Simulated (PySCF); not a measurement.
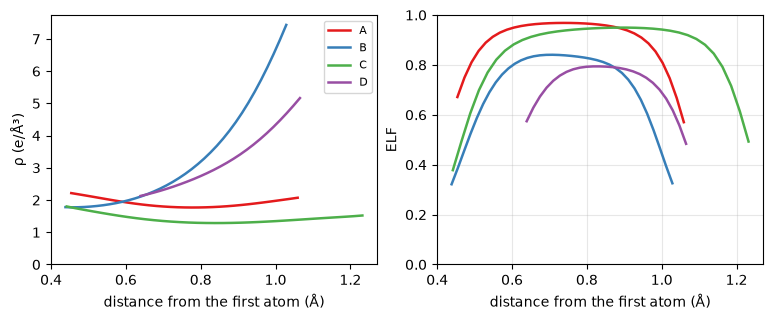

The picture shows: C2H3ClF2O2S. Electron density and electron localisation function along straight lines between neighbouring atoms. The curves leave out the atomic cores.

Geometry: GFN2-xTB.

Theory: PBE0/pcSseg-1, SCF density, gas phase, non-relativistic (PySCF).

```xyz
11

O     1.0234   -1.5254   -0.8486
S     1.2795   -0.4357    0.0269
O     1.6802   -0.6641    1.3701
Cl    2.7096    0.7085   -0.8252
C    -0.1719    0.7263   -0.0112
F    -0.1312    1.3794   -1.1907
C    -1.3806   -0.1792    0.0795
F    -1.1836   -1.0220    1.1319
H    -0.0560    1.4344    0.8113
H    -2.3130    0.3688    0.2585
H    -1.4510   -0.7883   -0.8285
```

Which curve belongs to which contact (C–C, C–F, C–S and S–O)? The first atom named is at distance zero.

Curve A: C–C (1.51 Å): ρ at the midpoint is about 1.8 e/Å³; the ELF peaks at about 0.95 between the atoms: localised, covalent bonding. Curve B: C–F (1.35 Å): ρ is about 2.3 e/Å³ halfway, with its minimum of 1.8 e/Å³ about 0.5 Å from C; the ELF peaks at about 0.85 between the atoms: a polar covalent bond. Curve C: C–S (1.86 Å): the density is about 1.3 e/Å³ at the midpoint; the ELF peaks at about 0.95 between the atoms (localised, covalent bonding). Curve D: S–O (1.42 Å): the density is about 2.4 e/Å³ at the midpoint; the ELF peaks at about 0.80 between the atoms; a polar covalent bond.

Run time: the PBE0/pcSseg-1 NMR shielding run behind this (11 atoms in its input) took 22 s on one thread of Arm Neoverse V2, with a peak memory of 0.74 GiB. The host was shared with other jobs.
